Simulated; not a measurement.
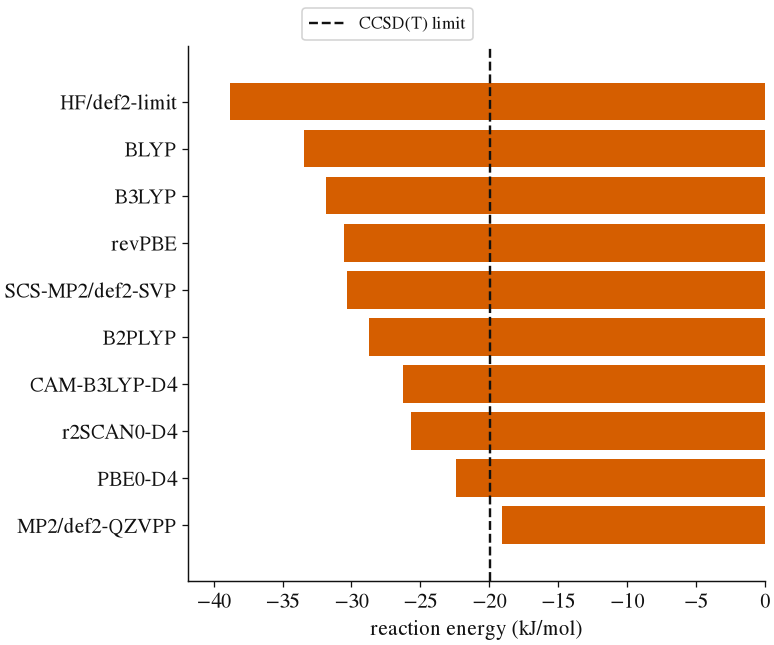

Electronic reaction energy of C₂H₁₀GaN₃ (C[N](C)[Ga]([NH2])[NH2]) + CH₄O (CO) → CH₇GaN₂O (C[O][Ga]([NH2])[NH2]) + C₂H₇N (CNC) (SMILES in brackets) at several levels (functionals in def2-TZVPP unless a basis is named), isolated molecules at PBE0-D4 triple-zeta geometries, minima by their frequencies, no zero-point or thermal terms. The line is frozen-core CCSD(T) at the basis limit (MP2 extrapolated from triple and quadruple zeta, plus CCSD(T) less MP2 in a smaller set). B2PLYP holds a correlation term that converges slowly with the basis, so part of the distance to the limit is basis error. No dispersion term is added to BLYP, B3LYP, revPBE and B2PLYP. The distance of SCS-MP2/def2-SVP and MP2/def2-QZVPP to the limit includes basis error.

> Which level comes closest to the line (CCSD(T) limit), and which misses most?

Closest MP2/def2-QZVPP (−19.1 kJ/mol), against −19.9 kJ/mol; farthest HF/def2-limit (−38.8 kJ/mol).

> Give the values.

| level | kJ/mol | less CCSD(T) limit |
| --- | --- | --- |
| HF/def2-limit | −38.8 | −18.9 |
| BLYP | −33.5 | −13.5 |
| B3LYP | −31.9 | −12.0 |
| revPBE | −30.5 | −10.6 |
| SCS-MP2/def2-SVP | −30.4 | −10.4 |
| B2PLYP | −28.7 | −8.8 |
| CAM-B3LYP-D4 | −26.2 | −6.3 |
| r2SCAN0-D4 | −25.6 | −5.7 |
| PBE0-D4 | −22.4 | −2.5 |
| MP2/def2-QZVPP | −19.1 | 0.8 |
| CCSD(T) limit | −19.9 | 0.0 |

Known limits of this run: no scalar relativity up to krypton; outer-core shells are correlated without core-valence functions, which makes the correlated values less sure; one conformer of each flexible molecule.
